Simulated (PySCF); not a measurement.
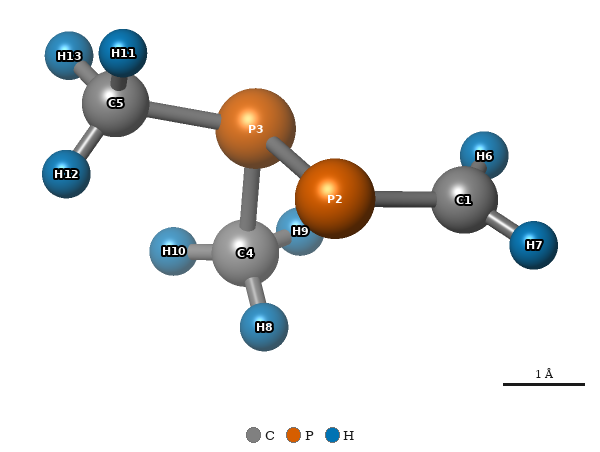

Fig. 1: The structure (ball-and-stick view, seen at a tilt; atoms are numbered from 1 in the order of the input).

**NMR shielding calculation of C3H8P2**

The run: NMR shielding calculation of C3H8P2, SMILES C=PP(C)C. Method and program: GIAO PBE0/pcSseg-1 NMR shielding, non-relativistic, gas phase (PySCF 2.14.0).

The geometry comes from this level: GFN2-xTB, MD frame at 250 fs, 400 K. It belongs to a series of runs on one base structure; here: MD frame at 250 fs, 400 K. Figures and captions count atoms from 1; the log counts them from 0 in places.

**The input**
```
{"job": {"kind": "nmr", "xc": "PBE0", "basis": "pcSseg-1", "pop": false}, "charge": 0, "multiplicity": 1}
C      2.196000    -0.481600    -0.572200
P      1.238000     0.663000     0.290900
P     -0.722600     0.006800    -0.518200
C     -1.048000    -1.542800     0.545700
C     -1.907400     1.263200     0.123800
H      1.786400    -1.043200    -1.395900
H      3.213200    -0.791300    -0.368500
H     -0.372000    -1.648000     1.367900
H     -0.974200    -2.301900    -0.190900
H     -2.116700    -1.705200     0.738100
H     -1.522800     2.207000    -0.208800
H     -2.093200     1.249800     1.188600
H     -2.936700     1.127400    -0.348000
```

The first line tells a small driver script what to run in PySCF; the rest is the geometry in Å.

Hardware: 1 CPU thread, shared host.

Command:
```bash
OMP_NUM_THREADS=1 python <driver script> task.json out
```

**What the program printed**
```
coarse grid: 11472 points
cycle   1  E = -801.2729674562  dE =  1.765e-01  |g| = 3.750e-01  |ddm| = 3.226e+00
cycle   2  E = -801.2441202150  dE =  2.885e-02  |g| = 4.812e-01  |ddm| = 6.708e-01
cycle   3  E = -801.3032174027  dE = -5.910e-02  |g| = 1.341e-01  |ddm| = 5.073e-01
cycle   4  E = -801.3088836278  dE = -5.666e-03  |g| = 2.761e-02  |ddm| = 1.632e-01
cycle   5  E = -801.3090765865  dE = -1.930e-04  |g| = 7.595e-03  |ddm| = 3.412e-02
cycle   6  E = -801.3090943441  dE = -1.776e-05  |g| = 2.008e-03  |ddm| = 1.410e-02
cycle   7  E = -801.3090954443  dE = -1.100e-06  |g| = 5.810e-04  |ddm| = 3.185e-03
final grid: 100456 points
cycle   8  E = -801.3400285532  dE = -1.771e-05  |g| = 8.509e-03  |ddm| = 2.200e-02
cycle   9  E = -801.3399910110  dE =  3.754e-05  |g| = 1.407e-02  |ddm| = 1.770e-02
cycle  10  E = -801.3400452889  dE = -5.428e-05  |g| = 2.929e-03  |ddm| = 1.425e-02
cycle  11  E = -801.3400479688  dE = -2.680e-06  |g| = 1.806e-04  |ddm| = 3.150e-03
cycle  12  E = -801.3400479761  dE = -7.345e-09  |g| = 8.488e-05  |ddm| = 3.416e-04
cycle  13  E = -801.3400479783  dE = -2.202e-09  |g| = 2.417e-05  |ddm| = 1.455e-04
cycle  14  E = -801.3400479785  dE = -1.771e-10  |g| = 7.155e-06  |ddm| = 3.620e-05
```

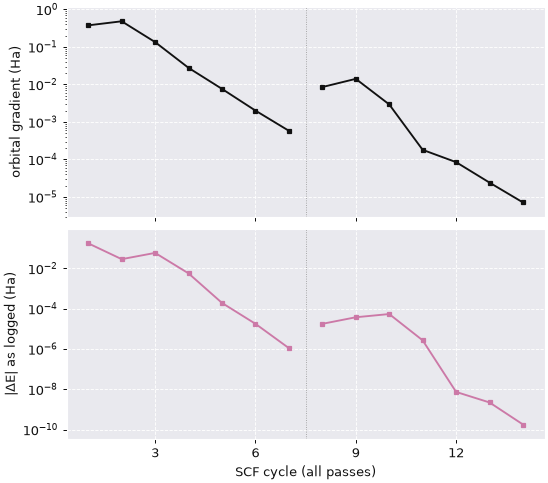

Fig. 2: Convergence of the self-consistent field: orbital gradient and size of the energy change against the SCF cycle. The dotted line marks the change from a coarse to the final integration grid. The first 7 cycles use a coarse grid, the final grid takes over at cycle 8, and the field converges after 14 cycles in all.

```
converged SCF energy = -801.3400479785

GIAO shielding tensors (ppm)
atom      isotropic    diamagn.    paramagn.     s11        s22        s33       span
  0 C      -21.698     260.504    -282.202   -237.155     -0.315    172.376    409.531
  1 P     -111.792     967.398   -1079.190   -587.723   -179.716    432.063   1019.787
  2 P      332.132     967.985    -635.854    232.310    332.996    431.090    198.781
  3 C      171.836     252.073     -80.237    137.066    180.154    198.288     61.223
  4 C      172.654     252.459     -79.805    158.586    171.006    188.371     29.785
  5 H       22.575      33.512     -10.937     12.846     23.753     31.125     18.279
  6 H       22.101      29.860      -7.759     14.394     25.225     26.682     12.288
  7 H       30.886      31.195      -0.309     26.408     29.682     36.568     10.160
  8 H       30.368      32.510      -2.142     25.182     29.145     36.776     11.594
  9 H       30.614      30.261       0.353     25.784     27.970     38.089     12.305
 10 H       30.583      30.927      -0.344     25.816     28.258     37.674     11.858
 11 H       29.993      30.983      -0.989     25.558     28.206     36.215     10.657
 12 H       29.088      28.376       0.712     24.673     26.495     36.095     11.422
```

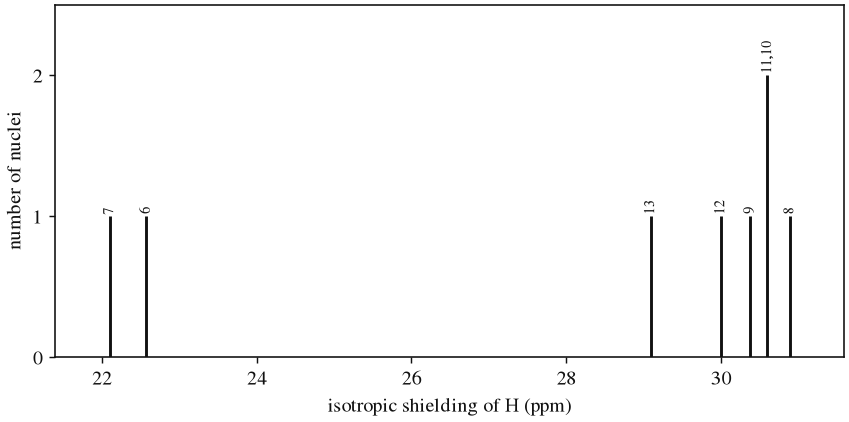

Fig. 3: Isotropic shieldings of the hydrogen nuclei in this fixed geometry, labelled by atom number; shielding grows to the right, so chemical shift grows to the left. The least shielded is H7 (22.1 ppm), the most shielded H8 (30.9 ppm).

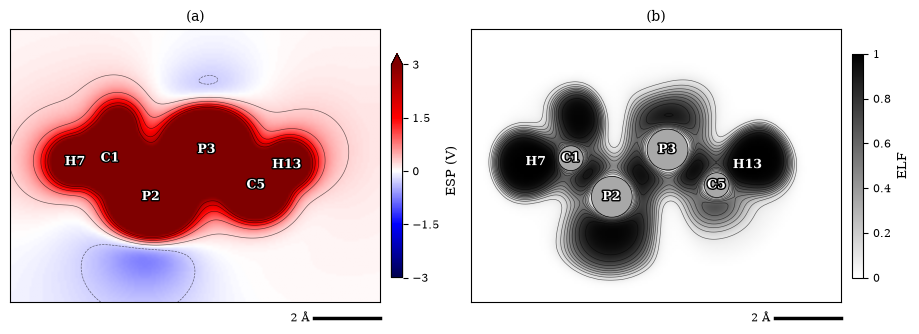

Fig. 4: (a) molecular electrostatic potential; (b) electron localisation function on the plane of atoms P2, P3 and C5. Grey discs, where drawn, cover atomic cores. The section cuts through C, P and H sites. C–P (1.72 Å): the ELF peaks at about 0.90 between the atoms (a shared electron pair). P–P (2.22 Å): the ELF peaks at about 0.95 between the atoms, which marks a covalent bond. C–H (1.08 Å): the ELF climbs to about 1 towards the hydrogen, as it does in any bond to H; a covalent bond by its length.

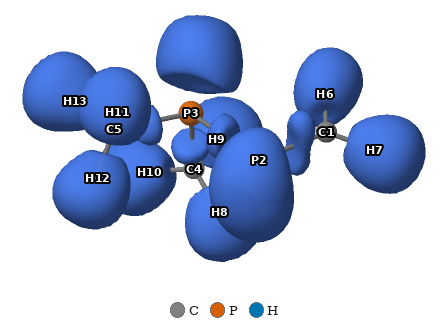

Fig. 5: Isosurface of the ELF at 0.85 (blue), seen from the side. Core shells and regions of very low density are left out. P–P (2.22 Å): the ELF peaks at about 0.95 between the atoms, which marks a covalent bond.

**Key numbers**

```tsv
quantity	value
outcome	converged
total energy	−801.340048 hartree
HOMO	−6.12 eV
LUMO	−2.06 eV
dipole moment	1.25 D
isotropic shielding, C	−21.7 to 172.7 ppm
isotropic shielding, P	−111.8 to 332.1 ppm
isotropic shielding, H	22.1 to 30.9 ppm
wall time	25 s
peak memory	0.69 GiB
```

Hardware: one thread of AMD EPYC. The machine was shared with other jobs.
